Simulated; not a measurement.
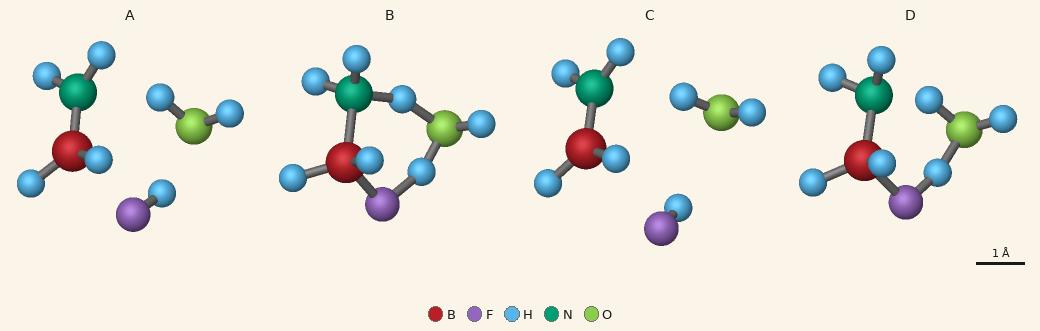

4 geometries from one relaxation of BNH$_{7}$OF, in shuffled order. Style: ball-and-stick. Shown at a tilt.

The run was meant to prepare an end point of a later path (reaction) calculation, from a guessed geometry; whether the relaxed structure still is that end point isn't judged here.

Level of theory: RKS PBE0/STO-3G. Settings: no spin polarisation; force threshold 0.03 eV/Å; at most 50 steps.

Order the frames from highest to lowest energy.

C, A, D, B. They are steps 0, 2, 5, 14, at +93.3 kcal/mol, +71.7 kcal/mol, +11.0 kcal/mol relative to the last. The energy falls by 93.3 kcal/mol in 12 accepted moves (14 points after the start). Largest force component: 2.6 eV/Å at the start, 0.027 eV/Å at the end. The line search rejected the trial steps at points 8, 10 of the run, counted from 0. The largest move after the best rigid fit is that of an H atom, 0.82 Å. Largest moves by element: H 0.82 Å, F 0.67 Å, B 0.63 Å, O 0.55 Å, N 0.55 Å. Among the contacts that change: B–F 2.696 → 1.465 Å, H–O 2.254 → 1.111 Å, H–N 2.315 → 1.234 Å, F–H 0.952 → 1.243 Å. New bonds form: B–F (2.70 → 1.46 Å), H–N (2.31 → 1.23 Å), H–O (2.25 → 1.11 Å). Bond angles that change, for instance: B–N–H 123.0° → 111.3°, H–B–N 118.0° → 107.0°, B–N–H 122.6° → 112.6°. Cost: 51 s on 1 thread of Arm Neoverse N1 (shared host), peak memory 0.15 GiB.

Limits of the set-up: STO-3G is a minimal basis, so the numbers are rough.
